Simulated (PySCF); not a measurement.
C$_{3}$H$_{7}$ClOSi: excited-state calculation

- system: C$_{3}$H$_{7}$ClOSi, SMILES C=CO[SiH2]CCl
- method: TDA OLYP/def2-SVPD, vertical, gas phase, core orbitals frozen in the response (PySCF 2.14.0)

The run did not end well. The geometry comes from this level: GFN2-xTB.

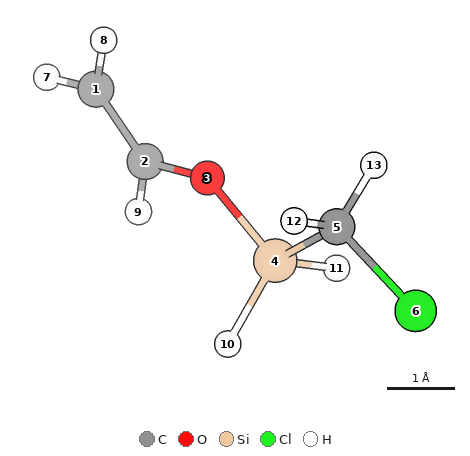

Fig. 1: The input geometry (ball-and-stick view, seen at an oblique angle; atoms are numbered from 1 in the order of the input). Bond lengths as drawn: C–C 1.32 Å, C–Cl 1.78 Å, C–H 1.07 to 1.09 Å, C–O 1.35 Å, C–Si 1.90 Å, H–Si 1.46 Å and O–Si 1.62 Å.

The input:
```
{"job": {"kind": "uv", "xc": "OLYP", "basis": "def2-SVPD", "nstates": 12, "ntriplets": 0, "tda": true, "max_iter": 3, "scf": {"max_cycle": 62}}, "charge": 0, "multiplicity": 1}
C      2.800599     0.313506     0.196736
C      1.739514    -0.426193    -0.070243
O      0.481696     0.054111     0.042826
Si    -0.960655    -0.642390    -0.222153
C     -2.150296     0.781208     0.191001
Cl    -3.814406     0.197647    -0.046666
H      3.791706    -0.086766     0.101117
H      2.700235     1.335178     0.517118
H      1.817443    -1.457337    -0.393064
H     -1.113833    -1.051212    -1.618586
H     -1.185337    -1.776196     0.674910
H     -2.029453     1.645099    -0.458191
H     -2.081601     1.113832     1.224077
```

The first line tells a small driver script what to run in PySCF; the rest is the geometry in Å.

Hardware: 1 CPU thread, shared host.

Launched with:
```bash
OMP_NUM_THREADS=1 python <driver script> task.json out
```

The program's output:
```
final grid: 106112 points
cycle   1  E = -942.9146040052  dE =  5.238e-01  |g| = 7.297e-01  |ddm| = 5.358e+00
cycle   2  E = -942.5731874859  dE =  3.414e-01  |g| = 1.467e+00  |ddm| = 2.771e+00
cycle   3  E = -943.0194294425  dE = -4.462e-01  |g| = 2.119e-01  |ddm| = 2.106e+00
cycle   4  E = -943.0270188771  dE = -7.589e-03  |g| = 1.168e-01  |ddm| = 4.194e-01
cycle   5  E = -943.0302533620  dE = -3.234e-03  |g| = 4.555e-02  |ddm| = 1.768e-01
cycle   6  E = -943.0308344752  dE = -5.811e-04  |g| = 9.091e-03  |ddm| = 6.238e-02
cycle   7  E = -943.0308558416  dE = -2.137e-05  |g| = 1.729e-03  |ddm| = 1.537e-02
cycle   8  E = -943.0308565973  dE = -7.557e-07  |g| = 4.615e-04  |ddm| = 3.674e-03
cycle   9  E = -943.0308566598  dE = -6.251e-08  |g| = 1.190e-04  |ddm| = 9.995e-04
cycle  10  E = -943.0308566635  dE = -3.687e-09  |g| = 3.717e-05  |ddm| = 2.345e-04
cycle  11  E = -943.0308566636  dE = -1.842e-10  |g| = 2.713e-05  |ddm| = 8.573e-05
converged SCF energy = -943.0308566636

Static polarisability (au): isotropic 83.897, principal 63.162 74.388 114.142

Singlet excitations
state   eV       nm        f      main configurations
  1   5.0523    245.4   0.00127   H->L 1.00
  2   5.3700    230.9   0.00000   H->L+2 1.00
  3   5.6915    217.8   0.01230   H->L+3 1.00
  4   6.2192    199.4   0.01251   H-1->L 0.93
  5   6.2902    197.1   0.00092   H-1->L+1 0.97
  6   6.3291    195.9   0.00083   H->L+4 0.95
  7   6.4554    192.1   0.00791   H-1->L+2 0.95
  8   6.4609    191.9   0.00027   H->L+5 0.99
  9   6.5380    189.6   0.01394   H->L+6 0.93
 10   6.5553    189.1   0.00789   H-2->L 0.83, H-2->L+2 0.09
 11   6.6132    187.5   0.04007   H-2->L+1 0.89
 12   6.6321    186.9   0.00376   H->L+7 0.95
```

Outcome:

```tsv
quantity	value
outcome	not converged
total energy	−943.030857 hartree
HOMO	−5.82 eV
LUMO	−0.79 eV
dipole moment	1.43 D
mean polarisability	83.90 a.u.
lowest excitation	5.05 eV
wall time	21 s
peak memory	0.65 GiB
```

Some settings of this run were drawn to be unusual or wrong. The run did not converge. At least one of its steps failed, so the values that rest on that step are not results. Checks after the run noted: response equations did not converge.

Hardware used: one thread of Intel Xeon Platinum 8488C. The machine was shared with other jobs.
